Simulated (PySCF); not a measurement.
# [CF3]− (SMILES F[C-](F)F): wB97X-V/STO-3G

Aim: the vertical ionisation energy of [CF3]− at wB97X-V/STO-3G, from 2 runs. Input form: a Python script.

The calculation is run with PySCF 2.14.0.

8 further runs of the same task are left out: 8 set aside as unsound or not needed.

## 1. The structure to begin with

The species is [CF3]− (4 atoms), meant as a singlet with charge -1. SMILES: `F[C-](F)F`. The coordinates come from a PBE0-D4/def2-TZVPD relaxation.

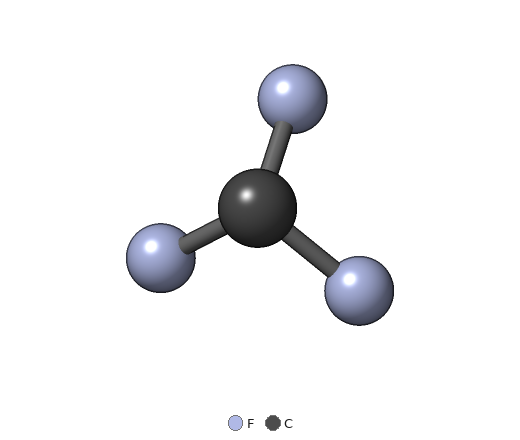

Viewed from a chosen angle; fluorine light blue, carbon dark grey.

## 2. A single-point energy at wB97X-V/STO-3G

The input, job.py:

```python
from pyscf import gto, dft

molecule = gto.Mole()
molecule.atom = '''
F       -1.222100       0.038800       0.331900
C       -0.066700      -0.100500      -0.481500
F        0.670200      -1.034400       0.293700
F        0.618700       1.096100      -0.144200
'''
molecule.basis = 'sto-3g'
molecule.max_memory = 1860
molecule.charge = -1
molecule.verbose = 3
molecule.build()

myscf = dft.RKS(molecule)
myscf.xc = 'wb97x-v'
myscf.conv_tol = 1e-10
myscf.nlcgrids.level = 1
myscf.grids.level = 5
myscf.kernel()
if not myscf.converged:
    myscf = myscf.newton().run(myscf.mo_coeff, myscf.mo_occ)

energy = myscf.e_tot
print('E = %.10f Eh' % energy)
```

Command:

```bash
$ OMP_NUM_THREADS=1 python job.py
```

Output:

```text
converged SCF energy = -332.533905567833
E = -332.5339055678 Eh
```

Wall time 14 s (1 thread of Arm Neoverse V2, shared host); peak memory 0.19 GiB.

## 3. Doublet neutral CF3 at the same level

The input, job.py:

```python
from pyscf import gto, dft

mol = gto.M(
    atom='''
F     -1.222100     0.038800     0.331900
C     -0.066700    -0.100500    -0.481500
F      0.670200    -1.034400     0.293700
F      0.618700     1.096100    -0.144200
''',
    basis='sto-3g',
    verbose=3,
    spin=1,
    charge=0,
    max_memory=1860,
)

mf = dft.UKS(mol, xc='wb97x-v')
mf.grids.level = 5
mf.conv_tol = 1e-10
mf.nlcgrids.level = 1
mf.kernel()
if not mf.converged:
    mf = mf.newton().run(mf.mo_coeff, mf.mo_occ)

etot = mf.e_tot
print('E = %.10f Eh' % etot)
```

Command:

```bash
$ OMP_NUM_THREADS=1 python job.py
```

Output:

```text
converged SCF energy = -332.668898841042  <S^2> = 0.75409393  2S+1 = 2.0040897
E = -332.6688988410 Eh
```

Wall time 18 s (1 thread of Arm Neoverse V2, shared host); peak memory 0.21 GiB.

## 4. What came out

Level: wB97X-V/STO-3G.

```
                                                             quantity          value
                                         singlet [CF3]−: total energy  -332.53391 Eh
                                          singlet [CF3]−: HOMO energy        5.44 eV
                                          singlet [CF3]−: LUMO energy       22.46 eV
singlet [CF3]−: HOMO–LUMO gap (to an unbound level, set by the basis)       17.02 eV
                                    doublet neutral CF3: total energy  -332.66890 Eh
                                   doublet neutral CF3: dipole moment         0.23 D
              doublet neutral CF3: HOMO energy (highest over α and β)       -7.27 eV
               doublet neutral CF3: LUMO energy (lowest over α and β)        1.99 eV
                                            doublet neutral CF3: ⟨S²⟩          0.754
                  vertical detachment energy (to the doublet neutral)      -3.673 eV
```

**Reading.** The species is unbound against losing an electron at this level, by 3.67 eV (−354 kJ/mol); missing correlation or diffuse functions can give that sign where the real anion is bound. In a minimal basis such a difference can be off by several eV, whatever the method. The HOMO (singlet [CF3]−) lies at positive energy, 5.44 eV; only total energies tell whether the electron is bound.
